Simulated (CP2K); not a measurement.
# AM1 run of C3H5O− (SMILES C=C(C)[O-])

Aim: the energy change on altering one bond length of C3H5O− at AM1, from 2 runs. 

The results are computed with CP2K 2026.2.

2 further runs of the same task are left out: 2 set aside as unsound or not needed.

## Step 1: The structure to begin with

The species is C3H5O− (9 atoms), meant as a singlet with charge -1. SMILES: `C=C(C)[O-]`. The coordinates come from a GFN2-xTB relaxation.

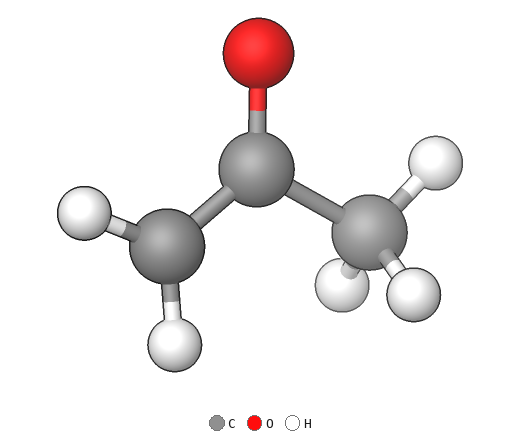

The structure, seen from a chosen angle (carbon grey, oxygen red, hydrogen white).

## Step 2: Energy and forces at AM1

run.inp

```
&GLOBAL
    PROJECT run
    RUN_TYPE ENERGY_FORCE
    PRINT_LEVEL MEDIUM
&END
&FORCE_EVAL
    METHOD QS
    &DFT
        CHARGE -1
        &QS
            METHOD AM1
            EPS_DEFAULT 1.0E-10
            &SE
                &COULOMB
                    CUTOFF [angstrom] 50
                    RC_RANGE [angstrom] 0
                &END
                &EXCHANGE
                    CUTOFF [angstrom] 50
                    RC_RANGE [angstrom] 0
                &END
            &END
        &END
        &POISSON
            PERIODIC NONE
            POISSON_SOLVER ANALYTIC
        &END
        &SCF
            SCF_GUESS ATOMIC
            EPS_SCF 1.0E-06
            MAX_SCF 50
            &OT
                MINIMIZER CG
                PRECONDITIONER FULL_SINGLE_INVERSE
            &END
            &OUTER_SCF
                EPS_SCF 1.0E-06
                MAX_SCF 5
            &END
        &END
        &PRINT
            &MOMENTS
                PERIODIC F
                REFERENCE COM
                MAX_MOMENT 1
            &END
            &MO_CUBES
                NLUMO 3
                NHOMO -1
                WRITE_CUBE F
            &END
            &HIRSHFELD OFF
            &END
        &END
    &END
    &SUBSYS
        &CELL
            ABC 18 19.7 19.1
            PERIODIC NONE
        &END
        &COORD
            UNIT bohr
            C     -0.5901615     2.2530071    -1.1138991
            C     -0.4251884    -0.3052475    -1.1046016
            C      0.6461918    -1.4774446     1.3749458
            O     -1.0338881    -1.8231133    -2.8553006
            H     -1.3049315     3.2782402    -2.7290102
            H     -0.0131714     3.3766382     0.4963744
            H      0.6930382    -3.5292903     1.2021493
            H      2.5611080    -0.7985227     1.7373386
            H     -0.5329973    -0.9742483     2.9919845
        &END
        &TOPOLOGY
            &CENTER_COORDINATES
            &END
        &END
    &END
    &PRINT
        &FORCES ON
        &END
    &END
&END
```

Started as:

```bash
$ OMP_NUM_THREADS=1 cp2k.psmp -i run.inp -o run.out
```

Output:

```text
CP2K| version string:                                       CP2K version 2026.2
[...]
 GLOBAL| Method name                                                        CP2K
[...]
 GLOBAL| Run type                                                   ENERGY_FORCE
[...]
                             - Atoms:                                          9
[...]
                             - Spherical basis functions:                     21
[...]
 Number of electrons:                                                         24
[...]
     1 OT CG       0.80E-01    0.0     0.39421213       -23.5747982719 -2.36E+01
[...]
     6 OT CG       0.24E+00    0.0     0.00000076       -28.4243160299 -7.73E-11
  *** SCF run converged in     6 steps ***
  Core-core repulsion energy [eV]:                           1431.14958101057960
  Core Hamiltonian energy [eV]:                             -1262.28565251478540
  Two-electron integral energy [eV]:                        -1884.65780569330946
  Electronic energy [eV]:                                   -2204.61455536144013
  Total energy [eV]:                                         -773.46497435086053
  Atomic reference energy [eV]:                               771.64001493914247
  Heat of formation [kcal/mol]:                               -42.08456713955112
[...]
 SE_DIPOLE| Moment [Debye]         -1.21710859       0.55143846      -2.93854194
 SE_DIPOLE| Derivative [a.u.]       0.00000000       0.00000000       0.00000000
 *** WARNING in qs_scf_post_se.F:140 :: Printing of MO cube files not ***
 *** implemented for Semi-Empirical method.                           ***
 ENERGY| Total FORCE_EVAL ( QS ) energy [hartree]            -28.424316029962995
 FORCES| Atomic forces [hartree/bohr]
 FORCES|   Atom     x               y               z               |f|
 FORCES|      1 -1.11704478E-04  1.60801865E-02  2.25468309E-03   1.62378715E-02
 FORCES|      2  1.10637589E-02 -1.57841306E-02  2.50436765E-02   3.16027099E-02
 FORCES|      3 -1.17546602E-02  1.03766366E-02 -2.77173528E-02   3.18449096E-02
 FORCES|      4 -2.37108621E-03 -1.13957398E-02 -7.69097453E-03   1.39512016E-02
 FORCES|      5 -2.28290698E-03  3.17450822E-03 -5.19585797E-03   6.50277685E-03
 FORCES|      6  1.44467835E-03  3.41887477E-03  4.12194745E-03   5.54673336E-03
 FORCES|      7  1.99304098E-04 -1.80855784E-02 -2.02685539E-03   1.81998904E-02
 FORCES|      8  1.45432037E-02  6.82448473E-03  4.69174705E-04   1.60716674E-02
 FORCES|      9 -1.07305872E-02  5.39075806E-03  1.07415589E-02   1.61116996E-02
 FORCES| Sum     4.16333634E-16  7.11236625E-17 -7.49400542E-16
 FORCES| Total atomic force                                       8.60228715E-16
[...]
```

Wall time 1.9 s (1 thread of Intel Xeon Platinum 8488C (Sapphire Rapids), shared host); peak memory 0.19 GiB.

## Step 3: The distorted shape at the same level

mol.inp

```
&GLOBAL
    PROJECT_NAME mol
    RUN_TYPE ENERGY_FORCE
    PRINT_LEVEL MEDIUM
&END GLOBAL
&FORCE_EVAL
    METHOD QS
    &DFT
        CHARGE -1
        MULTIPLICITY 1
        &QS
            METHOD AM1
            EPS_DEFAULT 1.0E-10
            &SE
                &COULOMB
                    CUTOFF [angstrom] 50
                    RC_RANGE [angstrom] 0
                &END COULOMB
                &EXCHANGE
                    CUTOFF [angstrom] 50
                    RC_RANGE [angstrom] 0
                &END EXCHANGE
            &END SE
        &END QS
        &POISSON
            PERIODIC NONE
            POISSON_SOLVER ANALYTIC
        &END POISSON
        &SCF
            SCF_GUESS ATOMIC
            EPS_SCF 1.0E-06
            MAX_SCF 50
            &OT ON
                MINIMIZER CG
                PRECONDITIONER FULL_SINGLE_INVERSE
            &END OT
            &OUTER_SCF
                EPS_SCF 1.0E-06
                MAX_SCF 5
            &END OUTER_SCF
        &END SCF
        &PRINT
            &MOMENTS
                PERIODIC F
                REFERENCE COM
                MAX_MOMENT 1
            &END MOMENTS
            &MO_CUBES
                NLUMO 3
                NHOMO -1
                WRITE_CUBE F
            &END MO_CUBES
            &HIRSHFELD OFF
            &END HIRSHFELD
        &END PRINT
    &END DFT
    &SUBSYS
        &CELL
            ABC [angstrom] 18.2 19.7 19.1
            PERIODIC NONE
        &END CELL
        &COORD
            UNIT bohr
            C     -0.9731031     2.1172378    -1.1863701
            C     -0.8081300    -0.4410167    -1.1770726
            C      0.2632502    -1.6132138     1.3024748
            O     -1.4168297    -1.9588825    -2.9277716
            H     -1.6878731     3.1424709    -2.8014812
            H     -0.3961131     3.2408690     0.4239034
            H      0.3100965    -3.6650596     1.1296783
            H      2.5611080    -0.7985227     1.7373386
            H     -0.9159389    -1.1100176     2.9195135
        &END COORD
        &TOPOLOGY
            &CENTER_COORDINATES
            &END CENTER_COORDINATES
        &END TOPOLOGY
    &END SUBSYS
    &PRINT
        &FORCES ON
        &END FORCES
    &END PRINT
&END FORCE_EVAL
```

Started as:

```bash
$ OMP_NUM_THREADS=1 cp2k.psmp -i mol.inp > mol.out 2>&1
```

Output:

```text
CP2K| version string:                                       CP2K version 2026.2
[...]
 GLOBAL| Method name                                                        CP2K
[...]
 GLOBAL| Run type                                                   ENERGY_FORCE
[...]
                             - Atoms:                                          9
[...]
                             - Spherical basis functions:                     21
[...]
 Number of electrons:                                                         24
[...]
     1 OT CG       0.80E-01    0.0     0.39316309       -23.6260827198 -2.36E+01
[...]
     7 OT CG       0.27E+00    0.0     0.00000056       -28.4070226674 -4.46E-11
  *** SCF run converged in     7 steps ***
  Core-core repulsion energy [eV]:                           1421.56506349942106
  Core Hamiltonian energy [eV]:                             -1259.89551970505340
  Two-electron integral energy [eV]:                        -1869.32788364020939
  Electronic energy [eV]:                                   -2194.55946152515799
  Total energy [eV]:                                         -772.99439802573693
  Atomic reference energy [eV]:                               771.64001493914247
  Heat of formation [kcal/mol]:                               -31.23281842569664
[...]
 SE_DIPOLE| Moment [Debye]         -1.07845586       0.56632380      -2.91079797
 SE_DIPOLE| Derivative [a.u.]       0.00000000       0.00000000       0.00000000
 *** WARNING in qs_scf_post_se.F:140 :: Printing of MO cube files not ***
 *** implemented for Semi-Empirical method.                           ***
 ENERGY| Total FORCE_EVAL ( QS ) energy [hartree]            -28.407022667452921
 FORCES| Atomic forces [hartree/bohr]
 FORCES|   Atom     x               y               z               |f|
 FORCES|      1 -4.43318531E-04  1.57071114E-02  2.36240240E-03   1.58899599E-02
 FORCES|      2  1.77687454E-02 -1.47408770E-02  2.97972488E-02   3.76947981E-02
 FORCES|      3  5.97091576E-02  3.66892899E-02 -1.61695567E-02   7.19217774E-02
 FORCES|      4 -2.56874506E-03 -1.21272720E-02 -7.43251183E-03   1.44537680E-02
 FORCES|      5 -2.39889911E-03  3.19545192E-03 -5.20381710E-03   6.56089494E-03
 FORCES|      6  1.57638282E-03  3.37769378E-03  4.10031987E-03   5.54133748E-03
 FORCES|      7  6.09919799E-03 -1.28546575E-02 -7.35108719E-04   1.42472039E-02
 FORCES|      8 -7.69125918E-02 -2.60774577E-02 -1.60151441E-02   8.27772035E-02
 FORCES|      9 -2.82992936E-03  6.83071704E-03  9.29616743E-03   1.18779596E-02
 FORCES| Sum     4.85722573E-16  6.52256027E-16 -1.34614542E-15
 FORCES| Total atomic force                                       1.57272751E-15
[...]
```

Run time: 2.5 s. Hardware: 1 thread of Intel Xeon Platinum 8488C (Sapphire Rapids), shared host; peak memory 0.19 GiB.

## Step 4: Outcome

Level: AM1.

```
                                                         quantity           value
                                        first shape: total energy    -28.42432 Eh
           first shape: heat of formation at this unrelaxed shape  -42.1 kcal/mol
                            first shape: largest force on an atom      1.638 eV/Å
                                    distorted shape: total energy    -28.40702 Eh
       distorted shape: heat of formation at this unrelaxed shape  -31.2 kcal/mol
                        distorted shape: largest force on an atom      4.257 eV/Å
energy change with the C3–H8 bond stretched from 1.092 to 1.310 Å        0.471 eV
```

**Reading.** With the C3–H8 bond stretched from 1.092 to 1.310 Å the energy rises by 0.47 eV (45.4 kJ/mol). The first shape isn't relaxed at this level, so the change isn't measured from a minimum. The largest force (first shape) is 1.64 eV/Å: the shape isn't a stationary point for this species at this level.
